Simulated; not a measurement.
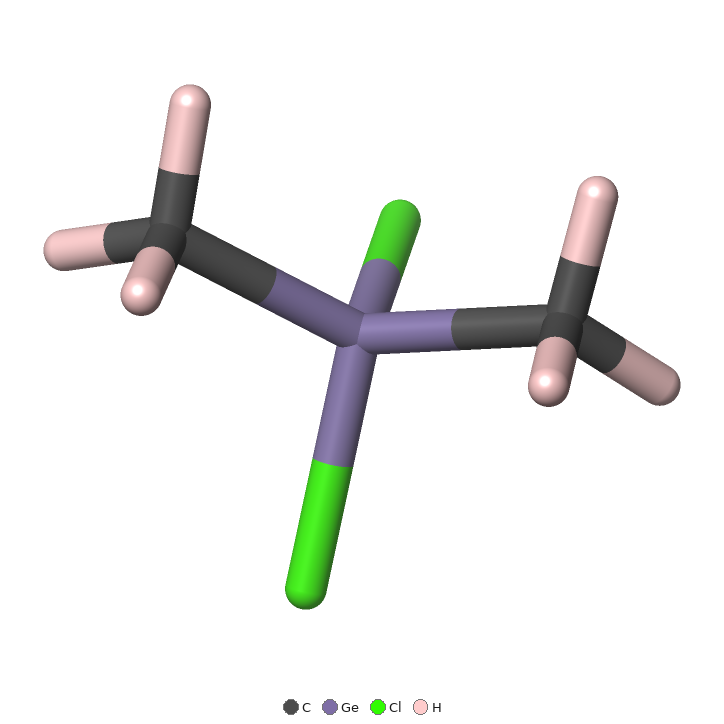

The structure as it stands in the input.

Input:

```yaml
crystal:
  periodic: [false, false, false]
  atoms:
    - {symbol: C, position_ang: [-1.621068, 0.281270, 0.421034]}
    - {symbol: Ge, position_ang: [0.008846, 0.038068, -0.590584]}
    - {symbol: C, position_ang: [1.629034, -0.350701, 0.390737]}
    - {symbol: Cl, position_ang: [-0.315488, -1.562198, -2.001564]}
    - {symbol: Cl, position_ang: [0.345725, 1.826299, -1.750623]}
    - {symbol: H, position_ang: [-1.845124, -0.627934, 0.980435]}
    - {symbol: H, position_ang: [-1.502649, 1.116150, 1.112940]}
    - {symbol: H, position_ang: [-2.441336, 0.494364, -0.263586]}
    - {symbol: H, position_ang: [2.455837, -0.463858, -0.309651]}
    - {symbol: H, position_ang: [1.504101, -1.276494, 0.953839]}
    - {symbol: H, position_ang: [1.847621, 0.468033, 1.077522]}
basis:
  gaussian: {orbitals: "6-31G*"}
hamiltonian: {xc: {name: PBE}}
md: {timestep: 2 fs, n_steps: 50, ensemble: nvt_nose_hoover, temperature: 300, initial_velocities: maxwell_boltzmann, seed: 332}
```

Command:

```sh
dft run in.yaml --threads 4 --pin off --events-out ev --progress --plain --max-ram 11315MiB
```

Result (its end):

```
mean field -83707.82276080 eV, -3076.2057472591 hartree, gradient 2.0e-5 eV, S^2 0.000000; 1 other end points of the search recorded, 0 dependent functions left out
the calculation of the forces begins
reference -83707.82279380 eV, -3076.2057484720 hartree; 42, 42 occupied and 73, 73 virtual orbitals, 1415 factors
md step    50: t =   100.00 fs  T =   234.4 K  F+E_penalty+E_count = -83707.82276080 eV  E_kin = 0.272634 eV  conserved = -83707.64299378 eV  (27 SCF iters)
Total energy: -83707.82279380 eV, -3076.2057484720 hartree
Atom 0 at    -1.636722     0.281053     0.378232 Å, force    -0.115242     0.826488     0.806214 eV/Å
Atom 1 at     0.014628     0.042739    -0.598859 Å, force     0.075675    -0.221755     0.303736 eV/Å
Atom 2 at     1.664941    -0.320857     0.345574 Å, force    -0.366980    -1.148533     1.732608 eV/Å
Atom 3 at    -0.337644    -1.620290    -1.990542 Å, force     0.007568     0.053581    -0.051871 eV/Å
Atom 4 at     0.350314     1.863405    -1.710581 Å, force     0.075598     0.417993    -0.421018 eV/Å
Atom 5 at    -1.839363    -0.673365     0.902830 Å, force    -0.413773     0.239113    -0.301444 eV/Å
Atom 6 at    -1.627064     1.123791     1.134876 Å, force     0.383851    -0.711048    -0.544648 eV/Å
Atom 7 at    -2.370085     0.597820    -0.378982 Å, force    -0.318063    -0.522304     0.100709 eV/Å
Atom 8 at     2.401792    -0.711005    -0.374922 Å, force     0.280465     0.553002     0.242011 eV/Å
Atom 9 at     1.507345    -1.142419     1.135283 Å, force    -0.057817     0.665571    -1.068362 eV/Å
Atom 10 at     1.905639     0.563900     0.980929 Å, force     0.448717    -0.152106    -0.797935 eV/Å
Dipole moment:    -0.003015    -0.029645     0.706258 e Å
```

Self-consistency was reached.

Run time: the run behind this (11 atoms in its input) took 75 s on 4 threads of Arm Neoverse V1. The host was shared with other jobs. The program was a development build.
